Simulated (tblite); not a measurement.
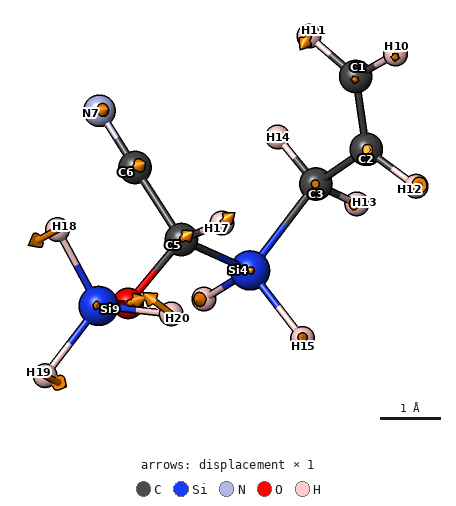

This is a relaxation of C$_{5}$H$_{11}$NOSi$_{2}$. The starting structure is drawn; orange arrows show the displacements, at their true length. The two geometries are superimposed by the best rigid fit.

The picture is a ball-and-stick view, seen from a free direction.

Method: GFN2-xTB geometry optimisation, gas phase in tblite 0.8.0. 

> Atoms of which element are displaced furthest, and by how much?

Hydrogen: up to 0.71 Å, against 0.39 Å for oxygen.

> What happened in the run?

An H atom moves most after the best rigid fit: 0.71 Å. Largest moves by element: H 0.71 Å, O 0.39 Å, C 0.33 Å, N 0.30 Å, Si 0.14 Å. Among the contacts that change: C–C 1.492 → 1.432 Å, O–Si 1.669 → 1.627 Å, C–O 1.452 → 1.413 Å, H–Si 1.500 → 1.465 Å. Among the angles between lasting bonds that change: O–Si–H 109.1° → 97.8°, C–O–Si 118.9° → 128.5°, Si–C–O 113.1° → 104.2°. Among other motions, groups turn about C–O by about 20°. After 139 geometry steps the energy has fallen by 8.22 kcal/mol.

The GFN2-xTB geometry optimisation behind this (20 atoms in its input) took 1.3 s (wall time) on one thread of Arm Neoverse V1, with a peak memory of 0.18 GiB. The host was shared, so the time is rough.
